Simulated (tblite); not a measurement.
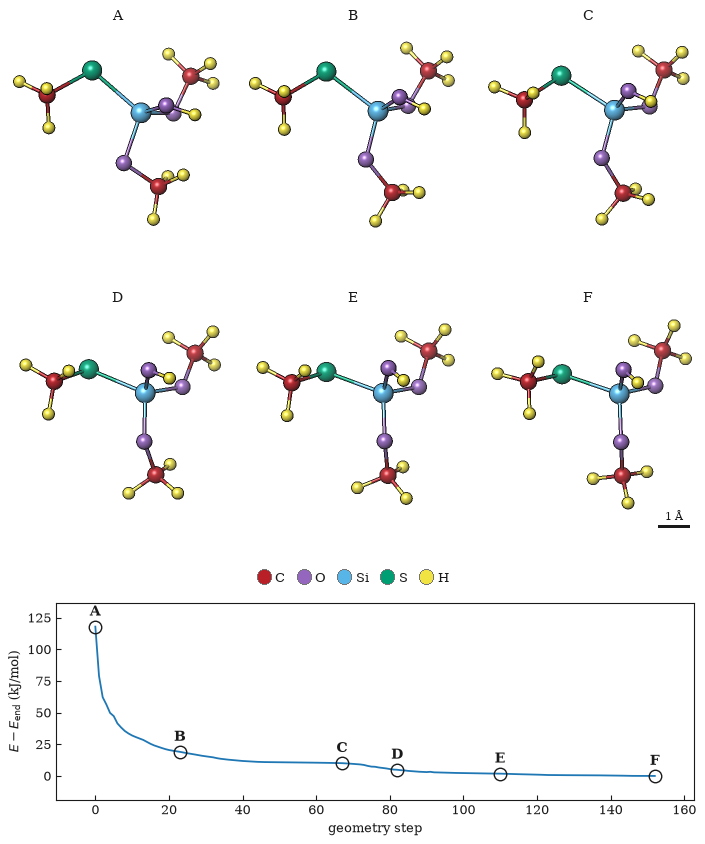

Frames of a relaxation of C3H10O3SSi, marked on the history of the run. The picture is a ball-and-stick view, seen at a tilt.

All numbers below come from GFN2-xTB geometry optimisation, gas phase in tblite 0.8.0. 

Describe the path.

An H atom moves most after the best rigid fit: 1.72 Å. By element the largest moves are H 1.72 Å, O 0.97 Å, S 0.96 Å, C 0.40 Å, Si 0.29 Å. Among the contacts that change: O–Si 1.733 → 1.621 Å, C–H 1.130 → 1.090 Å, C–O 1.367 → 1.405 Å, S–Si 2.109 → 2.143 Å. Among the angles between lasting bonds that change: Si–O–C 103.7° → 127.3°, C–O–Si 115.3° → 128.8°, Si–S–C 107.2° → 100.0°. Among other motions, groups turn about C–O by about 115°, O–Si by about 90°, O–Si by about 60°. The energy falls by 117.9 kJ/mol in 152 geometry steps. From step 0 to 23: an H atom moves most (0.57 Å), energy −98.9 kJ/mol. From step 23 to 67: an H atom moves most (0.46 Å), energy −8.93 kJ/mol. From step 67 to 82: an O atom moves most (0.50 Å), energy −5.21 kJ/mol. From step 82 to 110: an H atom moves most (0.27 Å), energy −3.07 kJ/mol. From step 110 to 152: H atoms move most (0.46 Å), energy −1.82 kJ/mol.

Timing: the GFN2-xTB geometry optimisation behind this (18 atoms in its input) took 2.2 s on one thread of Arm Neoverse N1, with a peak memory of 0.18 GiB. The host was shared with other jobs, which can slow a run.
